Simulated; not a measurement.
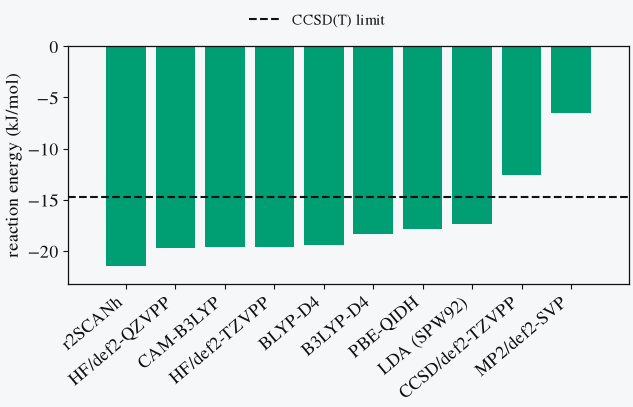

Electronic reaction energy of C₄H₁₀ClGa (C[CH](C)[Ga]([CH3])[Cl]) + CH₄OS (OCS) → C₂H₆OS (CSCO) + C₃H₈ClGa (C[CH2][Ga]([CH3])[Cl]) (SMILES in brackets) at several levels (functionals in def2-TZVPP unless a basis is named), isolated molecules at PBE0-D4 triple-zeta geometries, minima by their frequencies, no zero-point or thermal terms. The line is frozen-core CCSD(T) at the basis limit (MP2 extrapolated from triple and quadruple zeta, plus CCSD(T) less MP2 in a smaller set). PBE-QIDH holds a correlation term that converges slowly with the basis, so part of the distance to the limit is basis error. No dispersion term is added to r2SCANh, CAM-B3LYP and PBE-QIDH. The distance of CCSD/def2-TZVPP and MP2/def2-SVP to the limit includes basis error.

### What range do the values span, the line included?

From −21.5 kJ/mol (r2SCANh) to −6.5 kJ/mol (MP2/def2-SVP).

### Which level comes closest to the line (CCSD(T) limit), and which misses most?

Closest CCSD/def2-TZVPP (−12.6 kJ/mol), against −14.7 kJ/mol; farthest MP2/def2-SVP (−6.5 kJ/mol).

Note: no scalar relativity up to krypton; outer-core shells are correlated without core-valence functions, which makes the correlated values less sure; one conformer of each flexible molecule.
